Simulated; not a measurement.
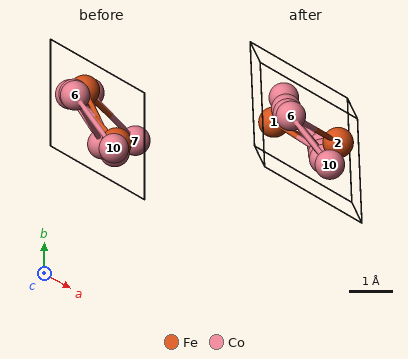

The structure of crystalline FeCo4 (a generated structure, set up in P1) (coarse preliminary run) before (left) and after (right) a relaxation, at one scale.

Style: ball-and-stick. Shown: the cell of the calculation, along the c axis.

Computed with an electronic-structure code, DFT PBE, scalar-relativistic, plane waves, PAW. Settings: plane-wave cutoff 420 eV; k-point mesh 12 × 12 × 1; occupations gaussian; smearing width 0.2 eV; collinear spin; cell and atoms relaxed; force threshold 0.025 eV/Å; at most 60 steps.

Q: What changed between the two?

A: The run was cut off at its time limit before the relaxation converged, so the last structure is only a point on the way. The atom that moves furthest relative to the cell is a Fe atom (0.69 Å roughly along [−1 −2 0]). Largest moves by element: Fe 0.69 Å, Co 0.45 Å. The drawn cell changes as follows: a 2.568 → 2.664 Å (+3.8 %), b 2.531 → 2.472 Å (−2.3 %), c 20.082 → 20.112 Å (+0.2 %), α 87.2° → 90.0°, β 92.7° → 90.1°, γ 119.9° → 122.6°; the volume changes by −1.2 %. Some distances before and after: Co–Fe 2.440 → 2.935 Å, Co–Fe 2.906 → 2.434 Å, Co–Fe 2.557 → 2.941 Å, Co–Fe 2.089 → 2.431 Å. Within 0.06 Å the space group is P1 at the start and Cmc2_1 at the end; at a tighter tolerance it can be lower. The energy falls by 186 meV per atom in 5 geometry steps. Largest force component: 3.5 eV/Å at the start, 0.037 eV/Å at the end. The pressure goes from 4.15 to −0.49 GPa. Cost: 9.6 min on 4 threads of Intel(R) Xeon(R) Platinum 8375C CPU @ 2.90GHz (Ice Lake) (shared host), peak memory 1.6 GiB.
